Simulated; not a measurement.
# ZrBr2Cl: what a guessed cell relaxes into, part 2 of 3

Aim: relax a trial structure of ZrBr2Cl and see where it ends.

DFT PBE, scalar-relativistic, plane waves, PAW. Earlier steps stand in the parts before.

### 4 Final relaxation

The end of the coarse run is made exact in the group found at a tolerance of 0.06 Å and reduced to its primitive cell.

File input.yaml:

```yaml
crystal:
  lattice:
    - [3.7569519695, 0.0, 0.0]
    - [-1.8784759848, 3.2536158464, 0.0]
    - [0.0, 0.0, 10.3418286631]
  atoms:
    - { symbol: Zr, position: [0.0, 0.0, 0.0] }
    - { symbol: Br, position: [0.0, 0.0, 0.7608246822] }
    - { symbol: Br, position: [0.0, 0.0, 0.2391753178] }
    - { symbol: Cl, position: [0.0, 0.0, 0.5] }
basis:
  ecutwfc: 420
kpoints:
  mp_grid: { grid: [15, 15, 6] }
hamiltonian:
  xc: pbe
scf:
  occupations: { method: gaussian, width: 0.1 }
output:
  forces: true
  stress: true
  eigenvalues: true
relax:
  adjacent_minimum: "off"
  f_tol: 0.01
  max_steps: 80
  cell: { stress_tol: 0.05 }
```

Run with:

```bash
$ dft run input.yaml --threads 1 --pin off --max-ram 2048MiB --backend cpu --events-out ev --progress --plain --runs-dir out
```

What it wrote:

```text
Warning: RAYON_NUM_THREADS=1 ignored (pool sized by the plan → 1); use --threads N
[... 10 set-up lines as earlier in the session ...]
Crystal: 4 atoms, lattice volume = 126.415 Å³
Basis set: ecut = 420 eV, 2483 PW (Γ), exchange–correlation on 54×54×144 points (8 copies of the dense FFT grid, shifted against one another)
Bands: 21, of which v1, the nominal top of the filled ones, is band 17 counted from 1 (16 counted from 0)
[... 2 set-up lines as earlier in the session ...]
k-points: 108 of 1350
[... 10 set-up lines as earlier in the session ...]
SCF iter   1: F=—  HF=-10830.180101 eV  |F-HF|=—  |Δ(HF+E_count)|=         —  Δρ=5.66e-3  dr2=4.17e-2  ethr=1.77e-3  ⟨swp⟩=6.1  Hψ=11710  notcnv=0
preconditioner: auto → LDOS  [metal: Δε(μ)=0.004 eV  Ē_g=6.677 eV  σ=0.100 eV  W_gap=0.02  n_scr=24 (ndim 8)  ℏωp=16.5 eV  f_vac=0.039  D(μ)=2.08/eV (n_scr^D=4)  β→1.0]
SCF iter   2: F=—  HF=-10830.176690 eV  |F-HF|=—  |Δ(HF+E_count)|=   3.41e-3  Δρ=4.66e-3  dr2=9.08e-2  ethr=1.26e-4  ⟨swp⟩=2.0  Hψ=4321  notcnv=0
SCF iter   3: F=—  HF=-10830.169191 eV  |F-HF|=—  |Δ(HF+E_count)|=   7.50e-3  Δρ=8.41e-4  dr2=6.11e-3  ethr=1.26e-4  ⟨swp⟩=2.0  Hψ=2528  notcnv=0
SCF iter   4: F=—  HF=-10830.168978 eV  |F-HF|=—  |Δ(HF+E_count)|=   2.13e-4  Δρ=4.08e-4  dr2=4.64e-4  ethr=1.85e-5  ⟨swp⟩=1.0  Hψ=2669  notcnv=0
SCF iter   5: F=—  HF=-10830.168911 eV  |F-HF|=—  |Δ(HF+E_count)|=   6.65e-5  Δρ=1.36e-4  dr2=1.62e-4  ethr=1.41e-6  ⟨swp⟩=2.6  Hψ=3312  notcnv=0
SCF iter   6: F=—  HF=-10830.168901 eV  |F-HF|=—  |Δ(HF+E_count)|=   1.08e-5  Δρ=1.92e-5  dr2=1.30e-6  ethr=4.90e-7  ⟨swp⟩=1.1  Hψ=2268  notcnv=0
SCF iter   7: F=—  HF=-10830.168905 eV  |F-HF|=—  |Δ(HF+E_count)|=   4.91e-6  Δρ=6.48e-6  dr2=6.72e-8  ethr=3.03e-10  ⟨swp⟩=4.4  Hψ=10951  notcnv=0
SCF iter   8: F=-10830.168905 eV  HF=-10830.168905 eV  |F-HF|=1.64e-9  |Δ(HF+E_count)|=   1.05e-8  Δρ=1.02e-6  dr2=2.96e-9  ethr=2.04e-10  ⟨swp⟩=2.8  Hψ=7852  notcnv=0
SCF 1 converged in 8 iterations: F = -10830.168905 eV  dr2 = 2.96e-9
relax step   1: F+E_penalty+E_count = -10830.16890543 eV  Δ(F+E_penalty+E_count) = +0.000e0 eV  max|allowed force component| = 8.910e-2 eV/Å  Δτ_max = 0.0000 Å  P = +0.395 GPa  Ω = 126.415 Å³  (8 SCF iters, dr2 threshold 1.00e-7 eV, accepted)
Crystal: 4 atoms, lattice volume = 127.341 Å³
Basis set: ecut = 420 eV, 2543 PW (Γ), exchange–correlation on 54×54×144 points (8 copies of the dense FFT grid, shifted against one another)
[... 2 set-up lines as earlier in the session ...]
iter 1 solved again at ethr=4.02e-4 eV; its pass at ethr=3.10e-3 eV (dr2=1.33e-1 eV) is discarded
SCF iter   1: F=—  HF=-10830.182470 eV  |F-HF|=—  |Δ(HF+E_count)|=         —  Δρ=3.37e-3  dr2=1.33e-1  ethr=4.02e-4  ⟨swp⟩=1.0  Hψ=10471  notcnv=0
preconditioner: auto → LDOS  [metal: Δε(μ)=0.009 eV  Ē_g=6.679 eV  σ=0.100 eV  W_gap=0.05  n_scr=24 (ndim 8)  ℏωp=16.5 eV  f_vac=0.036  D(μ)=2.74/eV (n_scr^D=12)  β→1.0]
SCF iter   2: F=—  HF=-10830.178157 eV  |F-HF|=—  |Δ(HF+E_count)|=   4.31e-3  Δρ=1.63e-3  dr2=2.11e-2  ethr=4.02e-4  ⟨swp⟩=1.2  Hψ=2295  notcnv=0
SCF iter   3: F=—  HF=-10830.176036 eV  |F-HF|=—  |Δ(HF+E_count)|=   2.12e-3  Δρ=4.21e-4  dr2=1.42e-3  ethr=6.39e-5  ⟨swp⟩=2.3  Hψ=2820  notcnv=0
SCF iter   4: F=—  HF=-10830.175971 eV  |F-HF|=—  |Δ(HF+E_count)|=   6.54e-5  Δρ=1.44e-4  dr2=9.08e-5  ethr=4.30e-6  ⟨swp⟩=1.0  Hψ=2271  notcnv=0
SCF iter   5: F=—  HF=-10830.175972 eV  |F-HF|=—  |Δ(HF+E_count)|=   1.18e-6  Δρ=3.25e-5  dr2=2.63e-6  ethr=2.75e-7  ⟨swp⟩=1.5  Hψ=2348  notcnv=0
SCF iter   6: F=-10830.175972 eV  HF=-10830.175972 eV  |F-HF|=3.75e-8  |Δ(HF+E_count)|=   2.23e-7  Δρ=5.96e-6  dr2=7.48e-8  ethr=1.21e-9  ⟨swp⟩=5.9  Hψ=10287  notcnv=0
SCF 2 converged in 6 iterations: F = -10830.175972 eV  dr2 = 7.48e-8
relax step   2: F+E_penalty+E_count = -10830.17597152 eV  Δ(F+E_penalty+E_count) = -7.066e-3 eV  max|allowed force component| = 1.134e-1 eV/Å  Δτ_max = 0.0132 Å  P = +0.120 GPa  Ω = 127.341 Å³  energy of the carried Pulay correction = -6.234e-5 eV  (6 SCF iters, dr2 threshold 4.00e-7 eV, accepted)
Crystal: 4 atoms, lattice volume = 127.919 Å³
Basis set: ecut = 420 eV, 2507 PW (Γ), exchange–correlation on 54×54×144 points (8 copies of the dense FFT grid, shifted against one another)
iter 1 solved again at ethr=3.89e-4 eV; its pass at ethr=3.10e-3 eV (dr2=1.28e-1 eV) is discarded
SCF iter   1: F=—  HF=-10830.211311 eV  |F-HF|=—  |Δ(HF+E_count)|=         —  Δρ=7.97e-3  dr2=1.27e-1  ethr=3.89e-4  ⟨swp⟩=1.0  Hψ=12792  notcnv=0
preconditioner: auto → LDOS  [metal: Δε(μ)=0.008 eV  Ē_g=6.588 eV  σ=0.100 eV  W_gap=0.05  n_scr=24 (ndim 8)  ℏωp=16.4 eV  f_vac=0.044  D(μ)=5.71/eV (n_scr^D=50)  β→1.0]
SCF iter   2: F=—  HF=-10830.206269 eV  |F-HF|=—  |Δ(HF+E_count)|=   5.04e-3  Δρ=7.60e-3  dr2=5.14e-2  ethr=3.84e-4  ⟨swp⟩=2.0  Hψ=3399  notcnv=0
SCF iter   3: F=—  HF=-10830.194524 eV  |F-HF|=—  |Δ(HF+E_count)|=   1.17e-2  Δρ=4.85e-4  dr2=1.10e-3  ethr=1.56e-4  ⟨swp⟩=2.9  Hψ=3672  notcnv=0
SCF iter   4: F=—  HF=-10830.194490 eV  |F-HF|=—  |Δ(HF+E_count)|=   3.40e-5  Δρ=1.49e-4  dr2=3.73e-5  ethr=3.34e-6  ⟨swp⟩=1.2  Hψ=3025  notcnv=0
SCF iter   5: F=—  HF=-10830.194531 eV  |F-HF|=—  |Δ(HF+E_count)|=   4.09e-5  Δρ=5.99e-5  dr2=2.96e-5  ethr=1.13e-7  ⟨swp⟩=2.0  Hψ=3294  notcnv=0
SCF iter   6: F=—  HF=-10830.194531 eV  |F-HF|=—  |Δ(HF+E_count)|=   2.10e-7  Δρ=1.95e-5  dr2=2.17e-6  ethr=8.96e-8  ⟨swp⟩=1.0  Hψ=2268  notcnv=0
SCF iter   7: F=-10830.194531 eV  HF=-10830.194531 eV  |F-HF|=1.10e-7  |Δ(HF+E_count)|=   1.48e-7  Δρ=5.20e-6  dr2=1.28e-7  ethr=1.21e-9  ⟨swp⟩=5.3  Hψ=8737  notcnv=0
SCF 3 converged in 7 iterations: F = -10830.194531 eV  dr2 = 1.28e-7
relax step   3: F+E_penalty+E_count = -10830.19453078 eV  Δ(F+E_penalty+E_count) = -1.856e-2 eV  max|allowed force component| = 5.577e-2 eV/Å  Δτ_max = 0.0487 Å  P = +0.295 GPa  Ω = 127.919 Å³  energy of the carried Pulay correction = -1.011e-4 eV  (7 SCF iters, dr2 threshold 4.00e-7 eV, accepted)
[... from here on, the SCF cycles and remarks between the steps are left out ...]
relax step   4: F+E_penalty+E_count = -10830.23048271 eV  Δ(F+E_penalty+E_count) = -3.595e-2 eV  max|allowed force component| = 1.279e-1 eV/Å  Δτ_max = 0.0526 Å  P = +0.485 GPa  Ω = 128.248 Å³  energy of the carried Pulay correction = -1.230e-4 eV  (9 SCF iters, dr2 threshold 4.00e-7 eV, accepted)
relax step   5: F+E_penalty+E_count = -10830.33291086 eV  Δ(F+E_penalty+E_count) = -1.024e-1 eV  max|allowed force component| = 2.526e-2 eV/Å  Δτ_max = 0.1198 Å  P = +0.847 GPa  Ω = 131.221 Å³  energy of the carried Pulay correction = -3.189e-4 eV  (11 SCF iters, dr2 threshold 4.00e-7 eV, accepted)
relax step   6: F+E_penalty+E_count = -10830.40015146 eV  Δ(F+E_penalty+E_count) = -6.724e-2 eV  max|allowed force component| = 1.197e-1 eV/Å  Δτ_max = 0.0984 Å  P = +0.659 GPa  Ω = 135.091 Å³  energy of the carried Pulay correction = -5.672e-4 eV  (10 SCF iters, dr2 threshold 4.00e-7 eV, accepted)
relax step   7: F+E_penalty+E_count = -10830.39949751 eV  Δ(F+E_penalty+E_count) = +6.539e-4 eV  max|allowed force component| = 5.167e-1 eV/Å  Δτ_max = 0.0488 Å  P = -1.009 GPa  Ω = 140.987 Å³  energy of the carried Pulay correction = -9.317e-4 eV  (11 SCF iters, dr2 threshold 4.00e-7 eV, rejected (line search))
relax step   8: F+E_penalty+E_count = -10830.41583129 eV  Δ(F+E_penalty+E_count) = -1.568e-2 eV  max|allowed force component| = 5.195e-4 eV/Å  Δτ_max = 0.0361 Å  P = +0.158 GPa  Ω = 138.047 Å³  energy of the carried Pulay correction = -7.520e-4 eV  (11 SCF iters, accepted)
relax step   9: F+E_penalty+E_count = -10830.41908298 eV  Δ(F+E_penalty+E_count) = -3.252e-3 eV  max|allowed force component| = 4.973e-3 eV/Å  Δτ_max = 0.0340 Å  P = -0.015 GPa  Ω = 140.259 Å³  energy of the carried Pulay correction = -8.876e-4 eV  (9 SCF iters, dr2 threshold 4.00e-7 eV, accepted)
relax step  10: F+E_penalty+E_count = -10830.43166041 eV  Δ(F+E_penalty+E_count) = -1.258e-2 eV  max|allowed force component| = 1.073e-2 eV/Å  Δτ_max = 0.0000 Å  P = +0.090 GPa  Ω = 140.259 Å³  stress off target by 2.79e-1 GPa  SCF on the basis re-selected at this cell (its energy is not comparable with the rows above)  (8 SCF iters)
relax step  11: F+E_penalty+E_count = -10830.43379815 eV  Δ(F+E_penalty+E_count) = -2.138e-3 eV  max|allowed force component| = 5.280e-3 eV/Å  Δτ_max = 0.0219 Å  P = +0.039 GPa  Ω = 141.615 Å³  energy of the carried Pulay correction = -1.115e-4 eV  (7 SCF iters, dr2 threshold 1.94e-7 eV, accepted)
relax step  12: F+E_penalty+E_count = -10830.43422606 eV  Δ(F+E_penalty+E_count) = -4.279e-4 eV  max|allowed force component| = 1.603e-3 eV/Å  Δτ_max = 0.0136 Å  P = +0.009 GPa  Ω = 142.572 Å³  energy of the carried Pulay correction = -1.902e-4 eV  (8 SCF iters, dr2 threshold 3.03e-8 eV, accepted)
relax step  13: F+E_penalty+E_count = -10830.43424265 eV  Δ(F+E_penalty+E_count) = -1.660e-5 eV  max|allowed force component| = 6.585e-4 eV/Å  Δτ_max = 0.0044 Å  P = +0.002 GPa  Ω = 142.825 Å³  energy of the carried Pulay correction = -2.129e-4 eV  (9 SCF iters, accepted)
iter 1 solved again at ethr=2.27e-7 eV; its pass at ethr=3.10e-3 eV (dr2=7.50e-5 eV) is discarded
SCF iter   1: F=—  HF=-10830.434452 eV  |F-HF|=—  |Δ(HF+E_count)|=         —  Δρ=2.23e-5  dr2=6.46e-8  ethr=2.27e-7  ⟨swp⟩=3.7  Hψ=18749  notcnv=0
preconditioner: auto → LDOS  [metal: Δε(μ)=0.048 eV  Ē_g=6.352 eV  σ=0.100 eV  W_gap=0.26  n_scr=26 (ndim 8)  ℏωp=15.5 eV  f_vac=0.121  D(μ)=4.17/eV (n_scr^D=38)  β→1.0]
SCF iter   2: F=—  HF=-10830.434466 eV  |F-HF|=—  |Δ(HF+E_count)|=   1.40e-5  Δρ=2.61e-6  dr2=1.04e-8  ethr=1.96e-10  ⟨swp⟩=3.0  Hψ=4982  notcnv=0
SCF iter   3: F=—  HF=-10830.434466 eV  |F-HF|=—  |Δ(HF+E_count)|=   7.12e-9  Δρ=1.76e-6  dr2=2.65e-8  ethr=3.15e-11  ⟨swp⟩=2.0  Hψ=3386  notcnv=0  recentre
SCF iter   4: F=—  HF=-10830.434466 eV  |F-HF|=—  |Δ(HF+E_count)|=   3.09e-9  Δρ=1.05e-6  dr2=3.84e-9  ethr=3.15e-11  ⟨swp⟩=2.0  Hψ=3143  notcnv=0
SCF iter   5: F=—  HF=-10830.434466 eV  |F-HF|=—  |Δ(HF+E_count)|=  8.22e-10  Δρ=2.54e-7  dr2=1.19e-10  ethr=1.16e-11  ⟨swp⟩=2.1  Hψ=2596  notcnv=0
SCF iter   6: F=-10830.434466 eV  HF=-10830.434466 eV  |F-HF|=5.46e-12  |Δ(HF+E_count)|=  4.73e-11  Δρ=5.69e-8  dr2=9.36e-12  ethr=1.00e-12  ⟨swp⟩=6.2  Hψ=10137  notcnv=0
SCF 14 converged in 6 iterations: F = -10830.434466 eV  dr2 = 9.36e-12
relax step  14: F+E_penalty+E_count = -10830.43446635 eV  Δ(F+E_penalty+E_count) = -2.237e-4 eV  max|allowed force component| = 2.691e-4 eV/Å  Δτ_max = 0.0000 Å  P = +0.001 GPa  Ω = 142.825 Å³  stress off target by 6.11e-3 GPa  SCF on the basis re-selected at this cell (its energy is not comparable with the rows above)  (6 SCF iters)
basis re-selected at this cell: Δ(F+E_penalty+E_count) = -2.237e-4 eV, ΔP = -0.001 GPa vs the last step (what re-selecting the basis moved, of the pressure what is left beyond the Pulay correction that the steps carried, after the strain that the cell walked since its last selection, with what the two solves' SCF thresholds leave and, on support functions, any second-order correction that the steps lacked; it is no measure of the basis error at this ecutwfc). This SCF's stress stands 6.11e-3 GPa from its target on what of the cell is left free (relax.cell.stress_tol is 5.00e-2 GPa) and its largest allowed force component is 2.69e-4 eV/Å (relax.f_tol is 1.00e-2 eV/Å): within both
SCF converged after 6 iterations
Free energy (F): -10830.434466 eV
Harris-Foulkes:  -10830.434466 eV  (|F-HF|=5.46e-12)
Internal energy: -10830.413624 eV  (E = F + TS)
E sigma→0 (E₀):  -10830.424045 eV
Entropy (-TS):   -0.020843 eV (-5.211 meV/atom)
Fermi energy:    2.012190 eV
--- Per-component energies (eV) ---
  E_band       = -311.506724
  E_kinetic    = 752.914517
  E_local      = -2517.357734  (includes V_loc(G=0)·N_el)
  E_nonlocal   = 249.462714
  E_hartree    = 908.030507
  E_xc         = -792.281238
  E_vxc        = -512.595764  (∫ρ·V_xc dr)
  E_paw        = -8106.235661  (= ΣΔE_a)
  E_vpaw       = -99.991626  (= ΣTr[D̂ρ^β])
  E_aug_tail   = 0.000115  (compensation charges beyond the density's cutoff)
  E_ewald      = -1324.946844
  E_smearing   = -0.020843  (= −TS)
  E_closure    = -0.000000  (closes the sum)
  Σ components = -10830.434466   (vs F -10830.434466, Δ=0.00e0)
--- Forces (eV/Å), atoms counted from 1 ---
  atom   1  Zr     0.00000000    -0.00000000     0.00000000
  atom   2  Br     0.00000000    -0.00000000    -0.00026907
  atom   3  Br    -0.00000000     0.00000000     0.00026907
  atom   4  Cl    -0.00000000     0.00000000     0.00000000
  max |Σ_I F_I| component: 1.08e-19 eV/Å
--- Stress (GPa, compression-positive) ---
       -0.002234       0.000000       0.000000
       -0.000000      -0.002234       0.000000
        0.000000       0.000000       0.006106
  P = ⅓ Tr σ = 0.0005 GPa (0.005 kbar)
--- Band table (eV; the first three rows and the last of 108) ---
  k-point 0: bands = ["-47.4783", "-25.4676", "-25.4158", "-25.4158", "-12.5385", "-12.1984", "-10.7786", "-2.0551", "-0.5179", "-0.4794", "1.0927", "1.0927", "1.3999", "1.6264", "1.6264", "2.3393", "2.3393", "2.8589", "2.8589", "5.0931", "5.0931"]
  k-point 1: bands = ["-47.4783", "-25.4676", "-25.4158", "-25.4158", "-12.5383", "-12.1987", "-10.7784", "-2.0619", "-0.5029", "-0.4735", "1.0926", "1.0926", "1.3779", "1.6267", "1.6267", "2.3390", "2.3390", "2.8589", "2.8589", "5.0932", "5.0932"]
  k-point 2: bands = ["-47.4783", "-25.4676", "-25.4158", "-25.4158", "-12.5379", "-12.1994", "-10.7781", "-2.0751", "-0.4909", "-0.4427", "1.0923", "1.0923", "1.3329", "1.6274", "1.6274", "2.3384", "2.3384", "2.8589", "2.8589", "5.0935", "5.0935"]
  k-point 107: bands = ["-47.4580", "-25.5580", "-25.5580", "-25.4348", "-11.9716", "-11.6324", "-10.3935", "-1.2638", "-1.0304", "-1.0304", "-0.6775", "-0.6775", "0.4022", "1.0157", "1.0157", "1.8276", "2.4507", "2.4507", "3.8023", "3.8023", "5.7828"]
--- Relaxed structure (12 steps of the walk, 11 accepted, 2 SCFs on fresh bases) ---
  F+E_penalty+E_count = -10830.43446635 eV   max|allowed force component| = 2.691e-4 eV/Å   (the final SCF, on the basis selected at the relaxed cell)
  cell:  # Å, volume = 142.8254 Å³
    - [3.6276177840444452, 2.7873799492212194e-11, 1.3077464926037496e-32]
    - [-1.813808892046362, 3.1416091561887645, 4.074501291271657e-32]
    - [3.599857083776559e-32, 1.5029444664421287e-31, 12.532324336540624]
  atoms:
    - { symbol: Zr, position: [6.877916902247607e-35, -7.730612845457177e-35, 4.193464068318885e-20] }
    - { symbol: Br, position: [1.386385605691602e-33, 2.115629032821981e-33, 0.8036292621705432] }
    - { symbol: Br, position: [-1.51772854517897e-33, -1.953925884768574e-33, 0.1963707378294569] }
    - { symbol: Cl, position: [6.256377046488212e-35, -8.439701959884481e-35, 0.5] }
```

Wall time 3.3 min (1 thread of Intel Xeon 6975P-C (Granite Rapids), shared host); peak memory 0.61 GiB.

Step by step:

```
step  energy from step 1 (eV/cell)  largest force component (eV/Å)  pressure (GPa)  volume (Å³)
   1                        0.0000                          0.0891            0.39       126.42
   2                       -0.0071                          0.1134            0.12       127.34
   3                       -0.0256                          0.0558            0.30       127.92
   4                       -0.0616                          0.1279            0.49       128.25
   5                       -0.1640                          0.0253            0.85       131.22
   6                       -0.2312                          0.1197            0.66       135.09
   7                       -0.2306                          0.5167           -1.01       140.99
   8                       -0.2469                          0.0005            0.16       138.05
   9                       -0.2502                          0.0050           -0.01       140.26
  10                       -0.2628                          0.0107            0.09       140.26
  11                       -0.2649                          0.0053            0.04       141.62
  12                       -0.2653                          0.0016            0.01       142.57
  13                       -0.2653                          0.0007            0.00       142.83
  14                       -0.2656                          0.0003            0.00       142.83
```

Step 1 is the start. Steps 10, 14 each repeat the geometry before them on a plane-wave basis chosen anew, so the energy can jump there without any move. Step 7 was tried and not accepted.

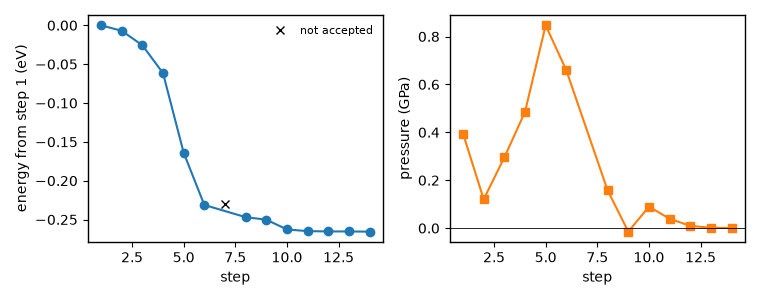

Energy and pressure along the relaxation.

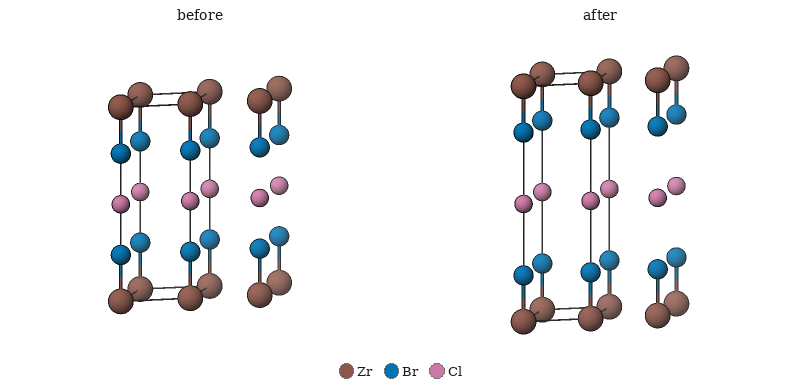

Before and after, at one scale.

|  | before | after | change |
| --- | --- | --- | --- |
| a (Å) | 3.757 | 3.628 | -3.4 % |
| b (Å) | 3.757 | 3.628 | -3.4 % |
| c (Å) | 10.342 | 12.532 | +21.2 % |
| volume (Å³/atom) | 31.60 | 35.71 | +13.0 % |
| shortest distance (Å) | 2.474 | 2.461 | -0.5 % |
| space group (0.01 Å) | P6/mmm | P6/mmm | same |

The end holds layers, chains or molecules that no bond joins, and this functional has no dispersion term, so the space between them comes out too large.

The run keeps the 24 symmetry operations of the start, so it could not have lowered the symmetry.

### 5 Relaxing again on a mesh for the new cell

File input.yaml:

```yaml
crystal:
  lattice:
    - [3.627617784, 0.0, 0.0]
    - [-1.813808892, 3.1416091562, 0.0]
    - [0.0, 0.0, 12.5323243365]
  atoms:
    - { symbol: Zr, position: [0.0, 0.0, 0.0] }
    - { symbol: Br, position: [0.0, 0.0, 0.8036292622] }
    - { symbol: Br, position: [0.0, 0.0, 0.1963707378] }
    - { symbol: Cl, position: [0.0, 0.0, 0.5] }
basis:
  ecutwfc: 420
kpoints:
  mp_grid: { grid: [15, 15, 4] }
hamiltonian:
  xc: pbe
scf:
  occupations: { method: gaussian, width: 0.1 }
output:
  forces: true
  stress: true
  eigenvalues: true
  write_density: true
  write_potential: true
  elf: true
  volumetric_format: npy
relax:
  adjacent_minimum: "off"
  f_tol: 0.01
  max_steps: 80
  cell: { stress_tol: 0.05 }
```

Run with:

```bash
$ dft run input.yaml --threads 1 --pin off --max-ram 2048MiB --backend cpu --events-out ev --progress --plain --runs-dir out
```

What it wrote (excerpt; [...] marks lines left out):

```text
Warning: RAYON_NUM_THREADS=1 ignored (pool sized by the plan → 1); use --threads N
[...]
[... 5 set-up lines as earlier in the session ...]
[...]
Crystal: 4 atoms, lattice volume = 142.825 Å³
[...]
  F+E_penalty+E_count = -10830.43446725 eV   max|allowed force component| = 2.850e-4 eV/Å   (the final SCF, on the basis selected at the relaxed cell)
  cell:  # Å, volume = 142.8254 Å³
    - [3.627617784020663, 0.0, 0.0]
    - [-1.8138088920103315, 3.1416091561821053, 0.0]
    - [0.0, 0.0, 12.5323243365]
  atoms:
    - { symbol: Zr, position: [0.0, 0.0, 0.0] }
    - { symbol: Br, position: [0.0, 0.0, 0.8036292622000001] }
    - { symbol: Br, position: [0.0, 0.0, 0.19637073780000003] }
    - { symbol: Cl, position: [0.0, 0.0, 0.5000000000000001] }
```

Run time: 18 s. Hardware: 1 thread of Intel Xeon 6975P-C (Granite Rapids), shared host; peak memory 0.55 GiB.

The steps of the relaxation:

| step | energy from step 1 (eV/cell) | largest force component (eV/Å) | pressure (GPa) | volume (Å³) |
| --- | --- | --- | --- | --- |
| 1 | 0.0000 | 0.0003 | 0.00 | 142.83 |
| 2 | 0.0000 | 0.0003 | 0.00 | 142.83 |

Step 1 is the start. Step 2 repeats the geometry before it on a plane-wave basis chosen anew for that cell, so its energy need not be comparable with the rows above.

|  | before | after | change |
| --- | --- | --- | --- |
| a (Å) | 3.628 | 3.628 | 0.0 % |
| b (Å) | 3.628 | 3.628 | 0.0 % |
| c (Å) | 12.532 | 12.532 | 0.0 % |
| volume (Å³/atom) | 35.71 | 35.71 | 0.0 % |
| shortest distance (Å) | 2.461 | 2.461 | 0.0 % |
| space group (0.01 Å) | P6/mmm | P6/mmm | same |

Forces and stress were held to the start's 24 operations: a distortion of lower symmetry was not tested.

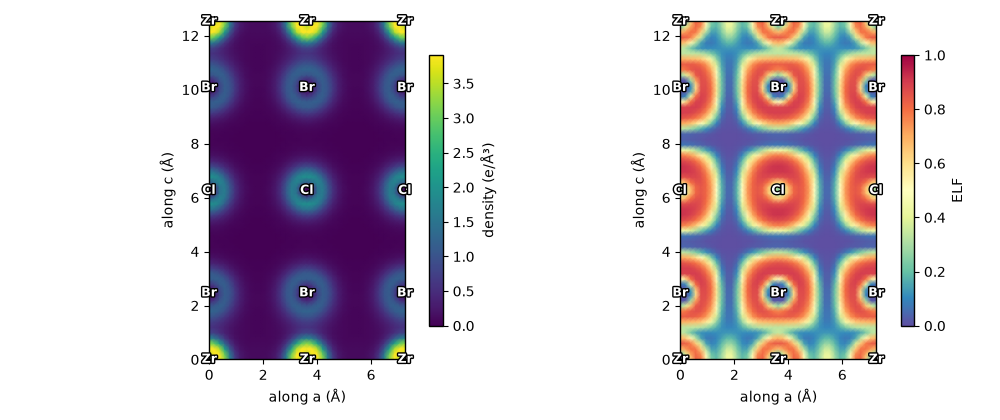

Density (left) and ELF (right) in a lattice plane of the grid's cell (edges 3.63 and 12.53 Å, at 0.000 of the third edge), which holds Zr and Br and Cl. Only atoms in the plane are labelled. Both are smooth fields of the valence electrons: close to the nuclei they are not physical.

The highest ELF values outside the cores: 0.92 beside Cl, off the lines to its neighbours, 0.9 Å from Cl; 0.91 beside Br, off the lines to its neighbours, 0.9 Å from Br; 0.87 in the shell around Br, 0.9 Å from Br.

[end of part 2 of 3]
